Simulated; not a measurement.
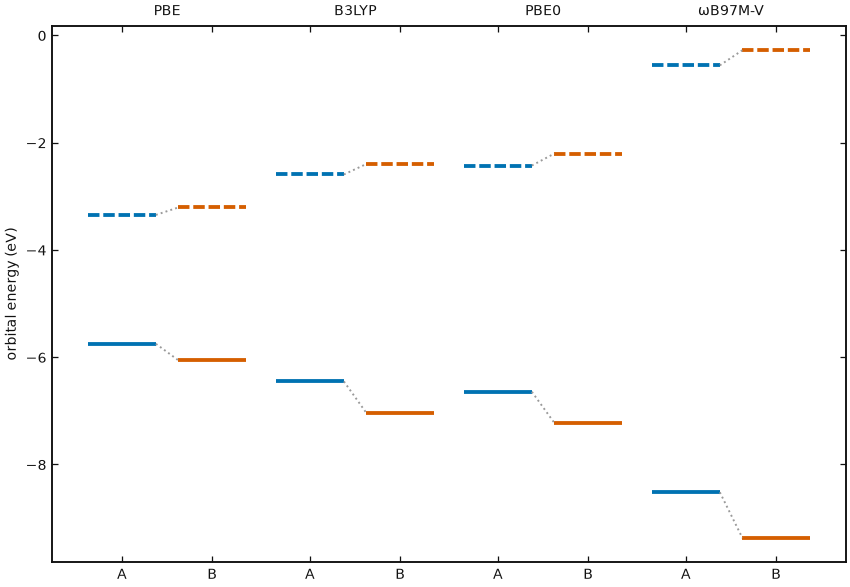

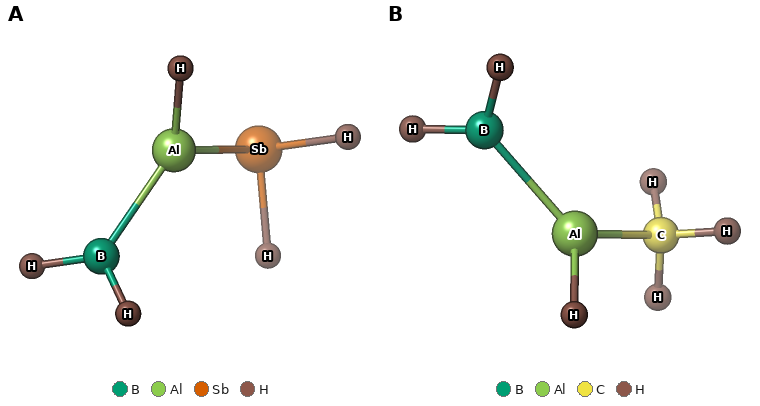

One change: A, AlBSbH₅ (SMILES [BH2][AlH][SbH2]), becomes B, CH₆AlB (SMILES [BH2][AlH][CH3]). SbH₂ on Al is replaced by CH₃. HOMO (solid) and LUMO (dashed) computed in def2-TZVPP at PBE0-D4/def2-TZVP geometries, both minima by their frequencies, gas phase.

### What does the change do to HOMO and LUMO?

PBE: the HOMO falls by 0.31 eV, the LUMO rises by 0.14 eV, and the separation goes from 2.40 to 2.85 eV. B3LYP: the HOMO falls by 0.59 eV, the LUMO rises by 0.20 eV, and the separation goes from 3.86 to 4.64 eV. PBE0: the HOMO falls by 0.58 eV, the LUMO rises by 0.22 eV, and the separation goes from 4.22 to 5.02 eV. ωB97M-V: the HOMO falls by 0.85 eV, the LUMO rises by 0.28 eV, and the separation goes from 7.96 to 9.09 eV.

### Do the functionals agree on the effect?

They agree on the direction for both levels; the HOMO shift lies between −0.85 and −0.31 eV and the LUMO shift between 0.14 and 0.28 eV, while the separations themselves differ by up to 6.2 eV between functionals.

Note: core potentials past krypton; spin-orbit coupling is left out, and with Sb it can shift these values.
